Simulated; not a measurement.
## Single-point calculation, with input and output: RbGdS$_{2}$

System: RbGdS$_{2}$ (R-3m, 4 atoms in the cell).
Method: DFT LDA+U, scalar-relativistic, plane waves, PAW, Ueff = 6 eV on Gd f.

The run did not end well. It belongs to a series of runs on one base structure; here: flat spin spiral, q = 1 H_2.

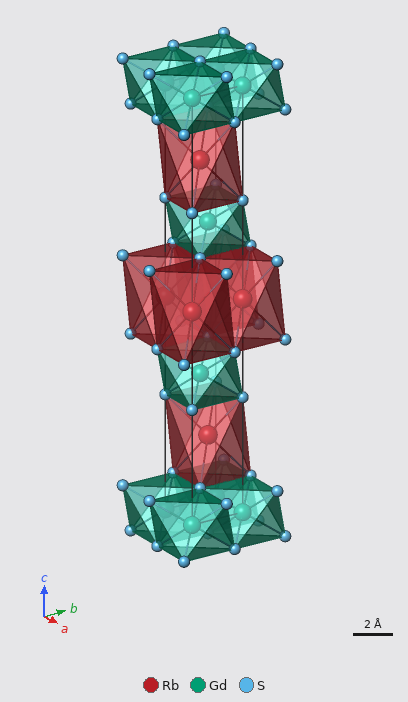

Figure 1. The structure (polyhedral view of the cell 3 times as large as that of the calculation, set on its symmetry axes, seen slightly off an axis; polyhedra are completed across the faces of the cell). An atom can appear more than once, as a periodic image.

**Input file**
```yaml
crystal:
  lattice:
    - [2.055743141, 1.1868838558, 7.627792307]
    - [-2.055743141, 1.1868838558, 7.627792307]
    - [0.0, -2.3737677117, 7.6277923069]
  atoms:
    - { symbol: Rb, position: [0.5, 0.5, 0.5] }
    - { symbol: Gd, position: [0.0, 0.0, 0.0], spin: 7.68, spin_axis: [1.0, 0.0, 0.0] }
    - { symbol: S, position: [0.2694319893, 0.2694319893, 0.2694319893] }
    - { symbol: S, position: [0.7305680107, 0.7305680107, 0.7305680107] }
basis:
  ecutwfc: 420
  ecutrho_ratio: 4
kpoints:
  mp_grid: { grid: [6, 6, 6] }
hamiltonian:
  xc: lda
  hubbard: { sites: [{ species: Gd, l: f, u_eff: 6.0 }] }
scf:
  occupations: { method: gaussian, width: 0.05 }
  lower_state_search: "off"
output:
  forces: true
  stress: false
  eigenvalues: true
  populations: true
  hubbard: { sites: [{ species: Gd, l: f }] }
magnetization:
  noncollinear: true
  spin_orbit: false
  spin_spiral: { q: [0.81719244, 0.18280756, 0.5] }
```

Run on 4 threads of Arm Neoverse V1, 24 GiB of memory available, shared host.

Command:
```bash
dft run input.yaml --threads 4 --pin off --max-ram 9216MiB --backend cpu --events-out ev --progress --plain --runs-dir out
```

**Output**
```
Warning: magnetization.spin_spiral: disabling space-group detection — beside a Hubbard shell, its report or a lock it is not worked out which of the operations that keep the spiral keep those too, and one that does not would average them into another order's, and files of the run's orbitals state none, so no spatial operation reduces the k-mesh or symmetrises the density; of a planar spiral with no Hubbard correction or report and no files of its own orbitals, on a mesh that holds points beside their negatives, k and −k, whose spinors are each other's conjugates with the components exchanged, are solved as one point, and the moment along z is held at nought; crystal.symmetry.detect: false solves the whole mesh
basis.fft_grid_basis auto: the FFT boxes are laid along the combinations [[1, 0, -1], [0, 1, -1], [0, 0, 1]] of the cell's own vectors, 4.111, 4.111 and 7.989 Å long. The dense box has 32×32×60 points. Along the cell's own vectors, as sized, it would have 60×60×60, 3.52 times as many. basis.fft_grid_basis: typed keeps the cell's own vectors: state it where this run's energies or levels are differenced outside the engine with another run's, or held beside a run that keeps those vectors.
Rb: projections on atomic orbitals take those of the free atom [Ar 3d10] 4s2 4p6 5s1, of charge +0.00 (hamiltonian.pseudopotentials.projection_atoms); the dataset's partial waves leave at most 2.5e-6 of an orbital's norm unspanned inside its sphere
Gd: projections on atomic orbitals take those of the free atom [Kr 4d10] 4f7 5s2 5p6 5d1 6s2, of charge +0.00 (hamiltonian.pseudopotentials.projection_atoms); the dataset's partial waves leave at most 2.5e-4 of an orbital's norm unspanned inside its sphere
S: projections on atomic orbitals take those of the free atom [Ne] 3s2 3p4, of charge +0.00 (hamiltonian.pseudopotentials.projection_atoms); the dataset's partial waves leave at most 1.6e-7 of an orbital's norm unspanned inside its sphere
band count auto-derived: 52, from the close of a first SCF at 48 (N_el = 39.0; filled up to band 39; 48 by the electrons, moments and atoms)
Engine: dft, aarch64-unknown-linux-gnu
Pseudopotentials: kind: paw
Pseudopotential: Rb, paw, valence charge 9, recommended cutoff 420 eV (normal), Rb.paw
Pseudopotential: Gd, paw, valence charge 18, recommended cutoff 420 eV (normal), Gd.paw
Pseudopotential: S, paw, valence charge 6, recommended cutoff 420 eV (normal), S.paw
Functional definition: SPW92
  exchange = slater_x
  correlation = pw_c
Crystal: 4 atoms, lattice volume = 111.668 Å³
Basis set: ecut = 420 eV, 2197 PW (Γ), FFT grids on a1−a3, a2−a3, a3
Bands: 48, of which v1, the nominal top of the filled ones, is band 39 counted from 1 (38 counted from 0)
Symmetry: 1 space group operations
k-points: 216
Spin spiral: q = (0.81719244, 0.18280756, 0.5) of the reciprocal vectors; moments are told in the frame that turns with it, a site's in that at the site
Non-local potential: Rb, projectors of the file, l = 0: 3, l = 1: 2, l = 2: 2
Non-local potential: Gd, projectors of the file, l = 0: 3, l = 1: 2, l = 2: 2, l = 3: 3
Non-local potential: S, projectors of the file, l = 0: 2, l = 1: 2, l = 2: 2
PAW form: soft (Blöchl's): semilocal exchange-correlation on the pseudo side does not see the compensation charge
PAW frozen core: Rb, regenerated for the run's functional, and the local potential with it (the file was generated under x = pbe(κ = 0.804, μ = 0.2195149727645171), c = pbe(β = 0.06672455060314922))
PAW frozen core: Gd, regenerated for the run's functional, and the local potential with it (the file was generated under x = pbe(κ = 0.804, μ = 0.2195149727645171), c = pbe(β = 0.06672455060314922))
PAW frozen core: S, regenerated for the run's functional, and the local potential with it (the file was generated under x = pbe(κ = 0.804, μ = 0.2195149727645171), c = pbe(β = 0.06672455060314922))
PAW one-centre angular grid: Rb, 110 points (default); XC on 64 Gauss nodes
PAW one-centre angular grid: Gd, 590 points (default); XC on 64 Gauss nodes
PAW one-centre angular grid: S, 110 points (default); XC on 64 Gauss nodes
Initial density: superposition of atomic densities (chi_scale 0.1, normalization cell, long waves kept (reshape's long-wave potential 0.09 eV rms))
Starting moments: Σ|m| = 7.68 μB on 1 of 4 sites
Initial wavefunctions: pseudopotential atomic-orbital guess
Functional: x = slater, c = lda
iter 1 solved again at ethr=1.63e-3 eV; its pass at ethr=3.10e-3 eV (dr2=6.35e-1 eV) is discarded
SCF iter   1: F=—  HF=-14041.351053 eV  |F-HF|=—  |Δ(HF+E_count)|=         —  Δρ=2.66e-1  dr2=6.37e-1  dr2_m=1.88e1  ethr=1.63e-3  |M|=6.88e0 ∫|m|=7.40e0 μB  |m|>n=0.0e0 m-floor=5.2e-4 τ_xc=1.7e-16  β_m=1.00  ⟨swp⟩=1.0  Hψ=77392  notcnv=0
preconditioner: auto → Resta (q_TF=auto, 2.290 Å⁻¹)  ε∞=4.8  [insulator: Δε(μ)=2.044 eV  Ē_g=10.173 eV  σ=0.050 eV  W_gap=1.00  n_scr=28 (ndim 8)  ℏωp=19.9 eV  f_vac=0.000  D(μ)=0.00/eV (n_scr^D=0)  ε∞_Penn≈4.8]
spin=Noncollinear: Resta preconditioning applied to the charge; magnetization (m_x, m_y, m_z) channels mix plain (no charge-response kernel on spin).
SCF iter   2: F=—  HF=-14038.690900 eV  |F-HF|=—  |Δ(HF+E_count)|=    2.66e0  Δρ=4.01e-2  dr2=3.38e-1  dr2_m=4.72e-1  ethr=1.63e-3  |M|=6.80e0 ∫|m|=7.28e0 μB  |m|>n=1.6e-5 m-floor=0.0e0 τ_xc=9.2e-17  β_m=0.30  ⟨swp⟩=5.0  Hψ=28176  notcnv=0  defer=53
SCF iter   3: F=—  HF=-14041.734338 eV  |F-HF|=—  |Δ(HF+E_count)|=    3.04e0  Δρ=2.90e-2  dr2=2.36e-2  dr2_m=2.76e-1  ethr=8.67e-4  |M|=6.78e0 ∫|m|=7.23e0 μB  |m|>n=0.0e0 m-floor=0.0e0 τ_xc=5.0e-17  β_m=0.30  ⟨swp⟩=4.0  Hψ=23890  notcnv=0  defer=346
SCF iter   4: F=—  HF=-14042.914849 eV  |F-HF|=—  |Δ(HF+E_count)|=    1.18e0  Δρ=2.03e-2  dr2=7.25e-3  dr2_m=1.27e-1  ethr=6.06e-5  |M|=6.77e0 ∫|m|=7.21e0 μB  |m|>n=0.0e0 m-floor=0.0e0 τ_xc=3.2e-17  β_m=0.30  ⟨swp⟩=7.6  Hψ=36161  notcnv=0  defer=711
SCF iter   5: F=—  HF=-14043.492073 eV  |F-HF|=—  |Δ(HF+E_count)|=   5.77e-1  Δρ=1.45e-2  dr2=1.79e-3  dr2_m=6.39e-2  ethr=1.86e-5  |M|=6.77e0 ∫|m|=7.19e0 μB  |m|>n=0.0e0 m-floor=0.0e0 τ_xc=2.1e-17  β_m=0.30  ⟨swp⟩=5.2  Hψ=25603  notcnv=0  defer=762
SCF iter   6: F=—  HF=-14043.772934 eV  |F-HF|=—  |Δ(HF+E_count)|=   2.81e-1  Δρ=1.03e-2  dr2=2.33e-4  dr2_m=3.15e-2  ethr=4.60e-6  |M|=6.76e0 ∫|m|=7.18e0 μB  |m|>n=0.0e0 m-floor=0.0e0 τ_xc=1.4e-17  β_m=0.30  ⟨swp⟩=4.9  Hψ=23834  notcnv=0  defer=824
SCF iter   7: F=—  HF=-14043.912391 eV  |F-HF|=—  |Δ(HF+E_count)|=   1.39e-1  Δρ=7.30e-3  dr2=4.55e-5  dr2_m=1.57e-2  ethr=5.98e-7  |M|=6.76e0 ∫|m|=7.17e0 μB  |m|>n=0.0e0 m-floor=0.0e0 τ_xc=1.0e-17  β_m=0.30  ⟨swp⟩=4.4  Hψ=26780  notcnv=0  defer=886
Mixer restart at iter 7: flushing history
spin-set hold released at iteration 7 (site moments contracting): the magnetisation degrees of freedom join the quasi-Newton model from the next iteration; the mixer history was flushed
SCF iter   8: F=—  HF=-14043.981753 eV  |F-HF|=—  |Δ(HF+E_count)|=   6.94e-2  Δρ=5.20e-3  dr2=4.36e-5  dr2_m=7.83e-3  ethr=1.17e-7  |M|=6.76e0 ∫|m|=7.16e0 μB  |m|>n=0.0e0 m-floor=0.0e0 τ_xc=8.6e-18  β_m=0.65  ⟨swp⟩=3.9  Hψ=29154  notcnv=0  defer=908
SCF iter   9: F=—  HF=-14044.050861 eV  |F-HF|=—  |Δ(HF+E_count)|=   6.91e-2  Δρ=4.76e-4  dr2=1.32e-4  dr2_m=6.29e-5  ethr=1.12e-7  |M|=6.75e0 ∫|m|=7.14e0 μB  |m|>n=0.0e0 m-floor=0.0e0 τ_xc=4.3e-18  β_m=0.64  ⟨swp⟩=6.8  Hψ=38538  notcnv=0  defer=912
SCF iter  10: F=—  HF=-14044.050815 eV  |F-HF|=—  |Δ(HF+E_count)|=   4.59e-5  Δρ=1.26e-4  dr2=4.00e-6  dr2_m=6.51e-6  ethr=1.12e-7  |M|=6.75e0 ∫|m|=7.14e0 μB  |m|>n=0.0e0 m-floor=0.0e0 τ_xc=4.4e-18  β_m=0.63  ⟨swp⟩=3.6  Hψ=25183  notcnv=0  defer=1005
SCF iter  11: F=—  HF=-14044.050812 eV  |F-HF|=—  |Δ(HF+E_count)|=   2.43e-6  Δρ=6.76e-5  dr2=9.87e-7  dr2_m=1.58e-6  ethr=1.02e-8  |M|=6.75e0 ∫|m|=7.14e0 μB  |m|>n=0.0e0 m-floor=0.0e0 τ_xc=4.4e-18  β_m=0.76  ⟨swp⟩=3.0  Hψ=24040  notcnv=0  defer=1004
SCF iter  12: F=—  HF=-14044.050813 eV  |F-HF|=—  |Δ(HF+E_count)|=   9.24e-7  Δρ=1.78e-5  dr2=8.38e-8  dr2_m=1.14e-7  ethr=2.56e-10  |M|=6.75e0 ∫|m|=7.14e0 μB  |m|>n=0.0e0 m-floor=0.0e0 τ_xc=4.4e-18  β_m=0.88  ⟨swp⟩=19.9  Hψ=95767  notcnv=0
SCF iter  13: F=-14044.050813 eV  HF=-14044.050813 eV  |F-HF|=1.90e-9  |Δ(HF+E_count)|=   8.95e-8  Δρ=2.79e-6  dr2=5.65e-9  dr2_m=2.93e-9  ethr=2.15e-10  |M|=6.75e0 ∫|m|=7.14e0 μB  |m|>n=0.0e0 m-floor=0.0e0 τ_xc=4.4e-18  ⟨swp⟩=8.2  Hψ=54255  notcnv=0
SCF 1, on 48 bands, converged in 13 iterations: F = -14044.050813 eV; the run's SCF on all bands comes behind
  greatest PAW one-centre occupation: 0.988 electrons in one spin orbital (limit 2), on the Gd atom at site 1 (counted from 0), in its partial waves of l = 0
The result of the SCF on 48 bands, without a stress, told ahead of the SCF on all bands, whose result is the run's:
SCF converged after 13 iterations
Magnetization: |M| = 6.7501 μB,  M = (+6.7501, -0.0000, -0.0000) μB
Absolute magnetization: 7.1405 μB (∫|m|, with the PAW one-centre terms)
  site 0: m = (-0.0000, +0.0000, +0.0000) μB, |m| = 0.0000 μB  (R = 1.38 Å)
  site 1: m = (+6.9810, -0.0000, -0.0000) μB, |m| = 6.9810 μB  (R = 1.15 Å)
  site 2: m = (-0.0017, -0.0011, +0.0000) μB, |m| = 0.0020 μB  (R = 1.15 Å)
  site 3: m = (-0.0017, +0.0011, +0.0000) μB, |m| = 0.0020 μB  (R = 1.15 Å)
Free energy (F): -14044.050813 eV
Harris-Foulkes:  -14044.050813 eV  (|F-HF|=1.90e-9)
Internal energy: -14044.050813 eV  (E = F + TS)
E sigma→0 (E₀):  -14044.050813 eV
Fermi energy:    7.203486 eV
--- Per-component energies (eV) ---
  E_band       = -185.763220
  E_kinetic    = 812.403117
  E_local      = -3689.966317  (includes V_loc(G=0)·N_el)
  E_nonlocal   = 528.722785
  E_hartree    = 1454.621909
  E_xc         = -555.226722
  E_vxc        = -567.298395  (∫ρ·V_xc dr)
  E_hubbard    = 0.121801  (on-site DFT+U / exact-exchange correction)
  E_vhub       = -20.862699  (the Hubbard potential's part of the band-sum identity)
  E_paw        = -9905.748859  (= ΣΔE_a)
  E_vpaw       = -158.007144  (= ΣTr[D̂ρ^β])
  E_aug_tail   = 0.000002  (compensation charges beyond the density's cutoff)
  E_ewald      = -2690.835216
  E_core_change = 1.856687  (= ΣΔE_core)
  E_smearing   = -0.000000  (= −TS)
  E_closure    = 0.000000  (closes the sum)
  Σ components = -14044.050813   (vs F -14044.050813, Δ=0.00e0)
--- Forces (eV/Å), atoms counted from 1 ---
  atom   1  Rb    -0.00000000    -0.00000001    -0.00000000
  atom   2  Gd    -0.00000001    -0.00000000    -0.00000000
  atom   3  S     -0.00000008     0.00021063     0.00909373
  atom   4  S      0.00000009    -0.00021062    -0.00909372
  max |Σ_I F_I| component: 6.13e-9 eV/Å
--- Band table (eV; the first three rows and the last of 216) ---
  k-point 0: bands = ["-37.9002", "-34.9632", "-19.6044", "-19.6044", "-15.3335", "-15.3191", "-15.2362", "-13.1915", "-13.1861", "-13.0631", "-4.8458", "-4.8129", "-4.6234", "-4.5806", "-3.7018", "-3.6927", "-3.6690", "-3.6683", "-3.4260", "-3.4133", "-0.6418", "-0.6406", "-0.6386", "-0.6286", "-0.6284", "-0.6094", "-0.6013", "3.8369", "3.9546", "4.0003", "4.0592", "4.4666", "4.6165", "4.8694", "4.9265", "5.3173", "5.4316", "5.7757", "5.8449", "9.1506", "9.2967", "9.6625", "9.8847", "10.1783", "10.2680", "10.3503", "10.4006", "10.4230"]
  k-point 1: bands = ["-37.8991", "-34.9618", "-19.5985", "-19.5985", "-15.3266", "-15.3261", "-15.2673", "-13.1904", "-13.1798", "-13.1038", "-4.8066", "-4.7925", "-4.5738", "-4.5514", "-3.7688", "-3.7288", "-3.6595", "-3.6591", "-3.4783", "-3.4291", "-0.6417", "-0.6383", "-0.6364", "-0.6274", "-0.6200", "-0.6154", "-0.6042", "3.5856", "3.6782", "4.0827", "4.2241", "4.6214", "4.6676", "4.6877", "4.7560", "5.5357", "5.5645", "5.6174", "5.7331", "8.6196", "8.7916", "10.0517", "10.2169", "10.2905", "10.3480", "10.3644", "10.4189", "10.4207"]
  k-point 2: bands = ["-37.8970", "-34.9588", "-19.5866", "-19.5866", "-15.3376", "-15.3259", "-15.3122", "-13.2054", "-13.1887", "-13.1562", "-4.7536", "-4.6435", "-4.5712", "-4.4414", "-3.7858", "-3.7752", "-3.7155", "-3.7090", "-3.5531", "-3.5356", "-0.6423", "-0.6409", "-0.6386", "-0.6301", "-0.6100", "-0.6070", "-0.6048", "3.4902", "3.6229", "4.1258", "4.2574", "4.5772", "4.6705", "4.8134", "4.8724", "4.9884", "5.0680", "5.4562", "5.4822", "8.9561", "9.3277", "9.8246", "10.2364", "10.3383", "10.3733", "10.3958", "10.4208", "10.4593"]
  k-point 215: bands = ["-37.9002", "-34.9633", "-19.6045", "-19.6044", "-15.3335", "-15.3191", "-15.2362", "-13.1915", "-13.1861", "-13.0631", "-4.8611", "-4.7877", "-4.6461", "-4.5681", "-3.7179", "-3.6731", "-3.6692", "-3.6680", "-3.4423", "-3.4003", "-0.6417", "-0.6406", "-0.6386", "-0.6285", "-0.6284", "-0.6094", "-0.6014", "3.8355", "3.9326", "3.9598", "4.1780", "4.3933", "4.6256", "4.8429", "4.9712", "5.3095", "5.4224", "5.7815", "5.8474", "9.1454", "9.2644", "9.7489", "9.8922", "10.1881", "10.2686", "10.3478", "10.3988", "10.4236"]
Bands: 52, of which v1, the nominal top of the filled ones, is band 39 counted from 1 (38 counted from 0)
Spin spiral: q = (0.81719244, 0.18280756, 0.5) of the reciprocal vectors; moments are told in the frame that turns with it, a site's in that at the site
Initial density: handed on by an earlier stage of this run
Starting moments: Σ|m| = 7.68 μB on 1 of 4 sites; this step starts from the density that it was given
iter 1 solved again at ethr=1.23e-7 eV; its pass at ethr=3.10e-3 eV (dr2=4.80e-5 eV) is discarded
SCF iter   1: F=—  HF=-14044.050813 eV  |F-HF|=—  |Δ(HF+E_count)|=         —  Δρ=2.91e-6  dr2=8.40e-9  dr2_m=3.08e-9  ethr=1.23e-7  |M|=6.75e0 ∫|m|=7.14e0 μB  |m|>n=0.0e0 m-floor=0.0e0 τ_xc=4.4e-18  β_m=0.30  ⟨swp⟩=4.6  Hψ=113926  notcnv=0
```

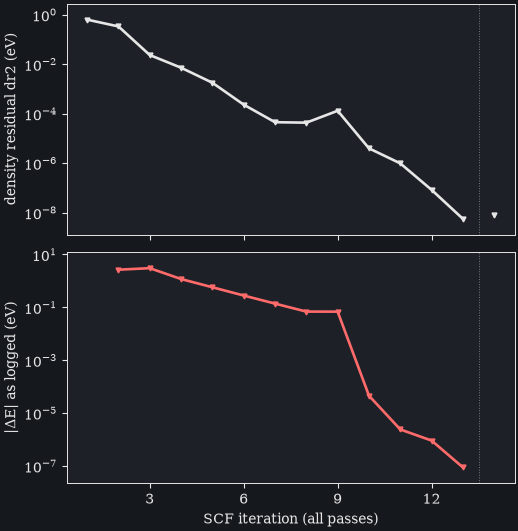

Figure 2. Convergence of the self-consistent field: density residual dr2 and size of the energy change against the SCF iteration. The dotted line parts a first SCF on fewer bands from the closing SCF on all bands, which starts from the first one's density. The passes take 13 and 1 iterations.

```
eigensolver tolerance schedule: the retry pair's looser diagonalisation over-reported the residual by 5715.50 of it (diagonalisation noise at 0.29 of the residual, at the tolerance the schedule requests for it); recorded, not acted on — ethr = c·dr2/N_el stays at c = 1.0e-1
preconditioner: auto → Resta (q_TF=auto, 2.290 Å⁻¹)  ε∞=4.2  [insulator: Δε(μ)=2.154 eV  Ē_g=11.072 eV  σ=0.050 eV  W_gap=1.00  n_scr=28 (ndim 8)  ℏωp=19.9 eV  f_vac=0.034  D(μ)=0.00/eV (n_scr^D=0)  ε∞_Penn≈4.2]
spin=Noncollinear: Resta preconditioning applied to the charge; magnetization (m_x, m_y, m_z) channels mix plain (no charge-response kernel on spin).
```

**Outcome**

| quantity | value |
| --- | --- |
| outcome | stopped at the time limit |
| space group (tolerance 0.01 Å) | R-3m (166) |
| wall time | 5.6 min (CPU time 22 min) |
| peak memory | 3.5 GiB |

**Diagnosis**

The run was cut off by its time limit, so the output is incomplete.
